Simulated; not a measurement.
BNH$_{3}$F: molecular dynamics (part 1 of 3)

BNH$_{3}$F, computed with RKS PBE0-D4/def2-SVP.

It belongs to a series of runs on one base structure; here: dynamics from the highest image of the converged band. Figures and captions count atoms from 1; the log counts them from 0 in places.

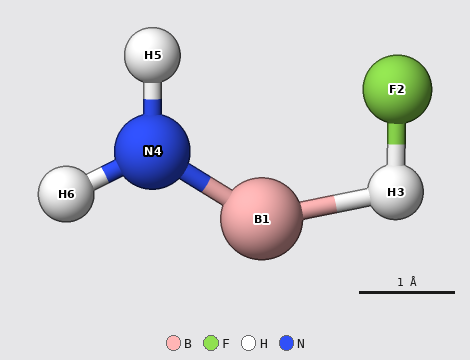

*The input geometry (ball-and-stick view, seen on its broad side; atoms are numbered from 1 in the order of the input).*

Bond lengths as drawn: B–H 1.44 Å, B–N 1.37 Å, F–H 1.08 Å and H–N 1.01 to 1.02 Å.

Summary:

```json
{"quantity": "outcome", "value": "finished"}
{"quantity": "mean temperature over the second half", "value": "138 K"}
{"quantity": "trajectory", "value": "200 steps, 100 fs"}
{"quantity": "ensemble", "value": "nve"}
{"quantity": "temperature in the input", "value": "100.0 K"}
{"quantity": "time step", "value": "0.5 fs"}
{"quantity": "potential energy (last step)", "value": "−4920.9958 eV"}
{"quantity": "mean-field energy (last step)", "value": "−4920.9484 eV"}
{"quantity": "largest force (length of the vector) (last step)", "value": "1.042 eV/Å"}
{"quantity": "hardware", "value": "1 thread of Arm Neoverse V1, 24 GiB of memory available, shared host"}
{"quantity": "wall time", "value": "3.9 min"}
{"quantity": "peak memory", "value": "0.099 GiB"}
```

Remarks:

So short a trajectory is not equilibrated.

The input:
```yaml
crystal:
  periodic: [false, false, false]
  atoms:
    - { symbol: B, position_ang: [0.159389, 0.319793, -0.613693] }
    - { symbol: F, position_ang: [0.567905, -0.382647, 1.184908] }
    - { symbol: H, position_ang: [1.146189, 0.116707, 0.417919] }
    - { symbol: "N", position_ang: [-1.168052, 0.05274, -0.797887] }
    - { symbol: H, position_ang: [-1.726544, -0.414602, -0.089709] }
    - { symbol: H, position_ang: [-1.656986, 0.30801, -1.647839] }
basis:
  gaussian: { orbitals: def2-SVP }
hamiltonian:
  xc: pbe0
  dispersion: d4
md:
  timestep: 0.5
  n_steps: 200
  ensemble: nve
  temperature: 100.0
  initial_velocities: maxwell_boltzmann
  seed: 3623
```

Launch command:
```bash
dft run input.yaml --threads 1 --pin off --max-ram 2048MiB --backend cpu --events-out ev --progress --plain --runs-dir out
```

The program's output:
```
Engine: dft, aarch64-unknown-linux-gnu
Functional definition: PBE0
  parameter a = 0.25
  parameter kappa = 0.804
  parameter beta = 0.06672455060314922
  exchange = (1 - a)*pbe_x(kappa = kappa, mu = beta*pi^2/3) + a*exact_x
  correlation = pbe_c(beta = beta)
633 factors; integrals over basis functions are off by at most 3.8e-4 eV
mean field evaluation 1: about -4916.2165 eV, gradient 5.0e1 eV
mean field evaluation 2: about -4910.2895 eV, gradient 7.4e1 eV
mean field evaluation 4: about -4920.9319 eV, gradient 3.8e0 eV
mean field evaluation 8: about -4920.9602 eV, gradient 1.8e-2 eV
mean field -4920.96023990 eV, -180.8419532696 hartree, gradient 3.5e-5 eV, S^2 0.000000; 0 other end points of the search recorded, 0 dependent functions left out
the calculation of the forces begins
reference -4920.96026007 eV, -180.8419540108 hartree; 12, 12 occupied and 45, 45 virtual orbitals, 633 factors
md step     0: t =     0.00 fs  T =   100.0 K  F+E_penalty+E_count = -4921.00815958 eV  E_kin = 0.051704 eV  conserved = -4920.95645558 eV  (23 SCF iters)
these checks for a lower state are left out or cut short: starts, cluster_reference, orbital_swaps, neighbouring_geometries, increment
633 factors; integrals over basis functions are off by at most 3.7e-4 eV
mean field evaluation 16: about -4920.9575 eV, gradient 9.9e-4 eV
mean field -4920.95836671 eV, -180.8418844314 hartree, gradient 6.6e-5 eV, S^2 0.000000; 0 other end points of the search recorded, 0 dependent functions left out
the calculation of the forces begins
reference -4920.95838689 eV, -180.8418851730 hartree; 12, 12 occupied and 45, 45 virtual orbitals, 633 factors
md step     1: t =     0.50 fs  T =    96.5 K  F+E_penalty+E_count = -4921.00631976 eV  E_kin = 0.049906 eV  conserved = -4920.95641386 eV  (25 SCF iters)
[... from here on the SCF iterations and repeated set-up lines of each step are left out, up to the last step ...]
md step     2: t =     1.00 fs  T =    87.4 K  F+E_penalty+E_count = -4921.00150632 eV  E_kin = 0.045201 eV  conserved = -4920.95630500 eV  (24 SCF iters)
md step     3: t =     1.50 fs  T =    75.9 K  F+E_penalty+E_count = -4920.99541698 eV  E_kin = 0.039238 eV  conserved = -4920.95617880 eV  (22 SCF iters)
md step     4: t =     2.00 fs  T =    65.6 K  F+E_penalty+E_count = -4920.99001869 eV  E_kin = 0.033926 eV  conserved = -4920.95609228 eV  (22 SCF iters)
md step     5: t =     2.50 fs  T =    59.1 K  F+E_penalty+E_count = -4920.98666323 eV  E_kin = 0.030581 eV  conserved = -4920.95608208 eV  (21 SCF iters)
md step     6: t =     3.00 fs  T =    56.8 K  F+E_penalty+E_count = -4920.98552175 eV  E_kin = 0.029376 eV  conserved = -4920.95614588 eV  (22 SCF iters)
md step     7: t =     3.50 fs  T =    56.8 K  F+E_penalty+E_count = -4920.98561818 eV  E_kin = 0.029373 eV  conserved = -4920.95624498 eV  (22 SCF iters)
md step     8: t =     4.00 fs  T =    56.3 K  F+E_penalty+E_count = -4920.98542449 eV  E_kin = 0.029099 eV  conserved = -4920.95632527 eV  (23 SCF iters)
md step     9: t =     4.50 fs  T =    52.9 K  F+E_penalty+E_count = -4920.98369913 eV  E_kin = 0.027355 eV  conserved = -4920.95634374 eV  (23 SCF iters)
md step    10: t =     5.00 fs  T =    46.2 K  F+E_penalty+E_count = -4920.98015801 eV  E_kin = 0.023871 eV  conserved = -4920.95628750 eV  (23 SCF iters)
md step    11: t =     5.50 fs  T =    37.7 K  F+E_penalty+E_count = -4920.97567721 eV  E_kin = 0.019498 eV  conserved = -4920.95617918 eV  (23 SCF iters)
md step    12: t =     6.00 fs  T =    30.7 K  F+E_penalty+E_count = -4920.97193928 eV  E_kin = 0.015871 eV  conserved = -4920.95606783 eV  (23 SCF iters)
md step    13: t =     6.50 fs  T =    28.4 K  F+E_penalty+E_count = -4920.97066916 eV  E_kin = 0.014662 eV  conserved = -4920.95600732 eV  (22 SCF iters)
md step    14: t =     7.00 fs  T =    32.4 K  F+E_penalty+E_count = -4920.97279968 eV  E_kin = 0.016769 eV  conserved = -4920.95603018 eV  (22 SCF iters)
md step    15: t =     7.50 fs  T =    42.2 K  F+E_penalty+E_count = -4920.97797209 eV  E_kin = 0.021842 eV  conserved = -4920.95612980 eV  (22 SCF iters)
md step    16: t =     8.00 fs  T =    54.9 K  F+E_penalty+E_count = -4920.98463944 eV  E_kin = 0.028377 eV  conserved = -4920.95626287 eV  (23 SCF iters)
md step    17: t =     8.50 fs  T =    66.5 K  F+E_penalty+E_count = -4920.99073588 eV  E_kin = 0.034365 eV  conserved = -4920.95637065 eV  (23 SCF iters)
md step    18: t =     9.00 fs  T =    73.8 K  F+E_penalty+E_count = -4920.99458637 eV  E_kin = 0.038179 eV  conserved = -4920.95640701 eV  (22 SCF iters)
md step    19: t =     9.50 fs  T =    75.9 K  F+E_penalty+E_count = -4920.99562372 eV  E_kin = 0.039265 eV  conserved = -4920.95635918 eV  (21 SCF iters)
md step    20: t =    10.00 fs  T =    74.1 K  F+E_penalty+E_count = -4920.99458652 eV  E_kin = 0.038333 eV  conserved = -4920.95625341 eV  (24 SCF iters)
md step    21: t =    10.50 fs  T =    71.5 K  F+E_penalty+E_count = -4920.99311005 eV  E_kin = 0.036967 eV  conserved = -4920.95614299 eV  (22 SCF iters)
md step    22: t =    11.00 fs  T =    71.2 K  F+E_penalty+E_count = -4920.99289779 eV  E_kin = 0.036814 eV  conserved = -4920.95608345 eV  (22 SCF iters)
md step    23: t =    11.50 fs  T =    75.0 K  F+E_penalty+E_count = -4920.99486737 eV  E_kin = 0.038764 eV  conserved = -4920.95610378 eV  (22 SCF iters)
md step    24: t =    12.00 fs  T =    82.2 K  F+E_penalty+E_count = -4920.99870153 eV  E_kin = 0.042509 eV  conserved = -4920.95619223 eV  (22 SCF iters)
md step    25: t =    12.50 fs  T =    90.4 K  F+E_penalty+E_count = -4921.00302607 eV  E_kin = 0.046722 eV  conserved = -4920.95630379 eV  (22 SCF iters)
md step    26: t =    13.00 fs  T =    96.2 K  F+E_penalty+E_count = -4921.00610475 eV  E_kin = 0.049721 eV  conserved = -4920.95638391 eV  (25 SCF iters)
md step    27: t =    13.50 fs  T =    97.3 K  F+E_penalty+E_count = -4921.00668690 eV  E_kin = 0.050293 eV  conserved = -4920.95639438 eV  (24 SCF iters)
md step    28: t =    14.00 fs  T =    93.4 K  F+E_penalty+E_count = -4921.00460659 eV  E_kin = 0.048277 eV  conserved = -4920.95632922 eV  (24 SCF iters)
md step    29: t =    14.50 fs  T =    86.4 K  F+E_penalty+E_count = -4921.00087867 eV  E_kin = 0.044662 eV  conserved = -4920.95621640 eV  (25 SCF iters)
md step    30: t =    15.00 fs  T =    79.6 K  F+E_penalty+E_count = -4920.99726051 eV  E_kin = 0.041154 eV  conserved = -4920.95610644 eV  (24 SCF iters)
md step    31: t =    15.50 fs  T =    76.2 K  F+E_penalty+E_count = -4920.99546541 eV  E_kin = 0.039416 eV  conserved = -4920.95604977 eV  (25 SCF iters)
md step    32: t =    16.00 fs  T =    78.0 K  F+E_penalty+E_count = -4920.99637964 eV  E_kin = 0.040307 eV  conserved = -4920.95607263 eV  (22 SCF iters)
md step    33: t =    16.50 fs  T =    84.1 K  F+E_penalty+E_count = -4920.99965971 eV  E_kin = 0.043497 eV  conserved = -4920.95616274 eV  (24 SCF iters)
md step    34: t =    17.00 fs  T =    92.2 K  F+E_penalty+E_count = -4921.00392127 eV  E_kin = 0.047646 eV  conserved = -4920.95627541 eV  (24 SCF iters)
md step    35: t =    17.50 fs  T =    98.8 K  F+E_penalty+E_count = -4921.00742885 eV  E_kin = 0.051073 eV  conserved = -4920.95635596 eV  (24 SCF iters)
md step    36: t =    18.00 fs  T =   101.7 K  F+E_penalty+E_count = -4921.00894309 eV  E_kin = 0.052577 eV  conserved = -4920.95636596 eV  (24 SCF iters)
md step    37: t =    18.50 fs  T =   100.6 K  F+E_penalty+E_count = -4921.00831751 eV  E_kin = 0.052017 eV  conserved = -4920.95630081 eV  (24 SCF iters)
md step    38: t =    19.00 fs  T =    97.4 K  F+E_penalty+E_count = -4921.00656922 eV  E_kin = 0.050377 eV  conserved = -4920.95619200 eV  (22 SCF iters)
md step    39: t =    19.50 fs  T =    95.3 K  F+E_penalty+E_count = -4921.00538813 eV  E_kin = 0.049295 eV  conserved = -4920.95609316 eV  (22 SCF iters)
md step    40: t =    20.00 fs  T =    97.2 K  F+E_penalty+E_count = -4921.00630496 eV  E_kin = 0.050250 eV  conserved = -4920.95605452 eV  (22 SCF iters)
md step    41: t =    20.50 fs  T =   104.1 K  F+E_penalty+E_count = -4921.00991496 eV  E_kin = 0.053818 eV  conserved = -4920.95609736 eV  (24 SCF iters)
md step    42: t =    21.00 fs  T =   114.8 K  F+E_penalty+E_count = -4921.01554919 eV  E_kin = 0.059346 eV  conserved = -4920.95620291 eV  (22 SCF iters)
md step    43: t =    21.50 fs  T =   126.2 K  F+E_penalty+E_count = -4921.02156273 eV  E_kin = 0.065240 eV  conserved = -4920.95632250 eV  (21 SCF iters)
md step    44: t =    22.00 fs  T =   134.8 K  F+E_penalty+E_count = -4921.02608749 eV  E_kin = 0.069685 eV  conserved = -4920.95640215 eV  (22 SCF iters)
md step    45: t =    22.50 fs  T =   138.2 K  F+E_penalty+E_count = -4921.02787504 eV  E_kin = 0.071469 eV  conserved = -4920.95640646 eV  (22 SCF iters)
md step    46: t =    23.00 fs  T =   136.4 K  F+E_penalty+E_count = -4921.02684987 eV  E_kin = 0.070516 eV  conserved = -4920.95633339 eV  (22 SCF iters)
md step    47: t =    23.50 fs  T =   131.4 K  F+E_penalty+E_count = -4921.02414514 eV  E_kin = 0.067931 eV  conserved = -4920.95621425 eV  (22 SCF iters)
md step    48: t =    24.00 fs  T =   126.7 K  F+E_penalty+E_count = -4921.02161231 eV  E_kin = 0.065511 eV  conserved = -4920.95610170 eV  (22 SCF iters)
md step    49: t =    24.50 fs  T =   125.6 K  F+E_penalty+E_count = -4921.02099990 eV  E_kin = 0.064953 eV  conserved = -4920.95604726 eV  (22 SCF iters)
md step    50: t =    25.00 fs  T =   129.7 K  F+E_penalty+E_count = -4921.02315405 eV  E_kin = 0.067077 eV  conserved = -4920.95607677 eV  (22 SCF iters)
md step    51: t =    25.50 fs  T =   138.2 K  F+E_penalty+E_count = -4921.02761879 eV  E_kin = 0.071442 eV  conserved = -4920.95617664 eV  (22 SCF iters)
md step    52: t =    26.00 fs  T =   148.1 K  F+E_penalty+E_count = -4921.03284782 eV  E_kin = 0.076548 eV  conserved = -4920.95629940 eV  (22 SCF iters)
md step    53: t =    26.50 fs  T =   155.8 K  F+E_penalty+E_count = -4921.03693995 eV  E_kin = 0.080554 eV  conserved = -4920.95638629 eV  (26 SCF iters)
md step    54: t =    27.00 fs  T =   158.9 K  F+E_penalty+E_count = -4921.03854932 eV  E_kin = 0.082154 eV  conserved = -4920.95639507 eV  (27 SCF iters)
md step    55: t =    27.50 fs  T =   157.1 K  F+E_penalty+E_count = -4921.03754209 eV  E_kin = 0.081223 eV  conserved = -4920.95631909 eV  (27 SCF iters)
md step    56: t =    28.00 fs  T =   152.6 K  F+E_penalty+E_count = -4921.03509460 eV  E_kin = 0.078903 eV  conserved = -4920.95619206 eV  (22 SCF iters)
md step    57: t =    28.50 fs  T =   149.1 K  F+E_penalty+E_count = -4921.03316997 eV  E_kin = 0.077096 eV  conserved = -4920.95607355 eV  (22 SCF iters)
md step    58: t =    29.00 fs  T =   150.0 K  F+E_penalty+E_count = -4921.03359604 eV  E_kin = 0.077575 eV  conserved = -4920.95602124 eV  (22 SCF iters)
md step    59: t =    29.50 fs  T =   156.9 K  F+E_penalty+E_count = -4921.03717771 eV  E_kin = 0.081116 eV  conserved = -4920.95606155 eV  (22 SCF iters)
md step    60: t =    30.00 fs  T =   168.5 K  F+E_penalty+E_count = -4921.04329280 eV  E_kin = 0.087117 eV  conserved = -4920.95617550 eV  (22 SCF iters)
md step    61: t =    30.50 fs  T =   181.6 K  F+E_penalty+E_count = -4921.05018356 eV  E_kin = 0.093875 eV  conserved = -4920.95630903 eV  (22 SCF iters)
md step    62: t =    31.00 fs  T =   192.2 K  F+E_penalty+E_count = -4921.05578912 eV  E_kin = 0.099388 eV  conserved = -4920.95640063 eV  (26 SCF iters)
md step    63: t =    31.50 fs  T =   197.8 K  F+E_penalty+E_count = -4921.05869795 eV  E_kin = 0.102288 eV  conserved = -4920.95641002 eV  (23 SCF iters)
md step    64: t =    32.00 fs  T =   198.1 K  F+E_penalty+E_count = -4921.05877483 eV  E_kin = 0.102440 eV  conserved = -4920.95633480 eV  (26 SCF iters)
md step    65: t =    32.50 fs  T =   195.3 K  F+E_penalty+E_count = -4921.05719651 eV  E_kin = 0.100985 eV  conserved = -4920.95621122 eV  (22 SCF iters)
md step    66: t =    33.00 fs  T =   193.0 K  F+E_penalty+E_count = -4921.05589054 eV  E_kin = 0.099793 eV  conserved = -4920.95609731 eV  (21 SCF iters)
md step    67: t =    33.50 fs  T =   194.5 K  F+E_penalty+E_count = -4921.05663096 eV  E_kin = 0.100584 eV  conserved = -4920.95604698 eV  (22 SCF iters)
md step    68: t =    34.00 fs  T =   201.4 K  F+E_penalty+E_count = -4921.06020315 eV  E_kin = 0.104119 eV  conserved = -4920.95608388 eV  (22 SCF iters)
md step    69: t =    34.50 fs  T =   212.5 K  F+E_penalty+E_count = -4921.06603862 eV  E_kin = 0.109849 eV  conserved = -4920.95618976 eV  (21 SCF iters)
md step    70: t =    35.00 fs  T =   224.7 K  F+E_penalty+E_count = -4921.07249526 eV  E_kin = 0.116181 eV  conserved = -4920.95631463 eV  (25 SCF iters)
md step    71: t =    35.50 fs  T =   234.5 K  F+E_penalty+E_count = -4921.07763262 eV  E_kin = 0.121231 eV  conserved = -4920.95640118 eV  (26 SCF iters)
md step    72: t =    36.00 fs  T =   239.2 K  F+E_penalty+E_count = -4921.08010294 eV  E_kin = 0.123692 eV  conserved = -4920.95641119 eV  (26 SCF iters)
md step    73: t =    36.50 fs  T =   238.7 K  F+E_penalty+E_count = -4921.07974961 eV  E_kin = 0.123408 eV  conserved = -4920.95634127 eV  (26 SCF iters)
md step    74: t =    37.00 fs  T =   234.9 K  F+E_penalty+E_count = -4921.07765716 eV  E_kin = 0.121432 eV  conserved = -4920.95622479 eV  (26 SCF iters)
md step    75: t =    37.50 fs  T =   231.1 K  F+E_penalty+E_count = -4921.07562965 eV  E_kin = 0.119512 eV  conserved = -4920.95611750 eV  (26 SCF iters)
md step    76: t =    38.00 fs  T =   230.6 K  F+E_penalty+E_count = -4921.07532540 eV  E_kin = 0.119254 eV  conserved = -4920.95607122 eV  (26 SCF iters)
md step    77: t =    38.50 fs  T =   234.7 K  F+E_penalty+E_count = -4921.07745490 eV  E_kin = 0.121347 eV  conserved = -4920.95610791 eV  (27 SCF iters)
md step    78: t =    39.00 fs  T =   242.2 K  F+E_penalty+E_count = -4921.08144216 eV  E_kin = 0.125234 eV  conserved = -4920.95620830 eV  (27 SCF iters)
md step    79: t =    39.50 fs  T =   250.3 K  F+E_penalty+E_count = -4921.08572070 eV  E_kin = 0.129398 eV  conserved = -4920.95632280 eV  (27 SCF iters)
md step    80: t =    40.00 fs  T =   255.5 K  F+E_penalty+E_count = -4921.08849854 eV  E_kin = 0.132101 eV  conserved = -4920.95639732 eV  (27 SCF iters)
md step    81: t =    40.50 fs  T =   255.7 K  F+E_penalty+E_count = -4921.08859921 eV  E_kin = 0.132201 eV  conserved = -4920.95639856 eV  (27 SCF iters)
md step    82: t =    41.00 fs  T =   250.8 K  F+E_penalty+E_count = -4921.08598349 eV  E_kin = 0.129656 eV  conserved = -4920.95632780 eV  (24 SCF iters)
md step    83: t =    41.50 fs  T =   242.8 K  F+E_penalty+E_count = -4921.08173371 eV  E_kin = 0.125515 eV  conserved = -4920.95621908 eV  (27 SCF iters)
md step    84: t =    42.00 fs  T =   234.8 K  F+E_penalty+E_count = -4921.07752756 eV  E_kin = 0.121405 eV  conserved = -4920.95612304 eV  (22 SCF iters)
md step    85: t =    42.50 fs  T =   229.7 K  F+E_penalty+E_count = -4921.07485231 eV  E_kin = 0.118769 eV  conserved = -4920.95608328 eV  (22 SCF iters)
md step    86: t =    43.00 fs  T =   228.6 K  F+E_penalty+E_count = -4921.07433048 eV  E_kin = 0.118215 eV  conserved = -4920.95611507 eV  (22 SCF iters)
md step    87: t =    43.50 fs  T =   230.7 K  F+E_penalty+E_count = -4921.07548054 eV  E_kin = 0.119282 eV  conserved = -4920.95619893 eV  (22 SCF iters)
md step    88: t =    44.00 fs  T =   233.5 K  F+E_penalty+E_count = -4921.07701418 eV  E_kin = 0.120722 eV  conserved = -4920.95629169 eV  (22 SCF iters)
md step    89: t =    44.50 fs  T =   234.3 K  F+E_penalty+E_count = -4921.07750270 eV  E_kin = 0.121155 eV  conserved = -4920.95634787 eV  (22 SCF iters)
md step    90: t =    45.00 fs  T =   231.6 K  F+E_penalty+E_count = -4921.07608435 eV  E_kin = 0.119744 eV  conserved = -4920.95633987 eV  (27 SCF iters)
md step    91: t =    45.50 fs  T =   225.6 K  F+E_penalty+E_count = -4921.07289533 eV  E_kin = 0.116626 eV  conserved = -4920.95626939 eV  (21 SCF iters)
md step    92: t =    46.00 fs  T =   218.3 K  F+E_penalty+E_count = -4921.06904115 eV  E_kin = 0.112874 eV  conserved = -4920.95616742 eV  (22 SCF iters)
md step    93: t =    46.50 fs  T =   212.8 K  F+E_penalty+E_count = -4921.06611088 eV  E_kin = 0.110029 eV  conserved = -4920.95608192 eV  (22 SCF iters)
md step    94: t =    47.00 fs  T =   211.5 K  F+E_penalty+E_count = -4921.06543226 eV  E_kin = 0.109376 eV  conserved = -4920.95605577 eV  (22 SCF iters)
md step    95: t =    47.50 fs  T =   215.3 K  F+E_penalty+E_count = -4921.06741226 eV  E_kin = 0.111308 eV  conserved = -4920.95610417 eV  (22 SCF iters)
md step    96: t =    48.00 fs  T =   222.6 K  F+E_penalty+E_count = -4921.07130591 eV  E_kin = 0.115100 eV  conserved = -4920.95620542 eV  (22 SCF iters)
md step    97: t =    48.50 fs  T =   230.6 K  F+E_penalty+E_count = -4921.07555278 eV  E_kin = 0.119241 eV  conserved = -4920.95631172 eV  (22 SCF iters)
md step    98: t =    49.00 fs  T =   236.2 K  F+E_penalty+E_count = -4921.07851513 eV  E_kin = 0.122142 eV  conserved = -4920.95637361 eV  (27 SCF iters)
md step    99: t =    49.50 fs  T =   237.7 K  F+E_penalty+E_count = -4921.07924180 eV  E_kin = 0.122877 eV  conserved = -4920.95636446 eV  (27 SCF iters)
md step   100: t =    50.00 fs  T =   235.2 K  F+E_penalty+E_count = -4921.07788479 eV  E_kin = 0.121594 eV  conserved = -4920.95629127 eV  (22 SCF iters)
md step   101: t =    50.50 fs  T =   230.9 K  F+E_penalty+E_count = -4921.07558680 eV  E_kin = 0.119395 eV  conserved = -4920.95619154 eV  (22 SCF iters)
md step   102: t =    51.00 fs  T =   227.8 K  F+E_penalty+E_count = -4921.07389970 eV  E_kin = 0.117785 eV  conserved = -4920.95611519 eV  (22 SCF iters)
md step   103: t =    51.50 fs  T =   228.0 K  F+E_penalty+E_count = -4921.07400994 eV  E_kin = 0.117909 eV  conserved = -4920.95610068 eV  (23 SCF iters)
```
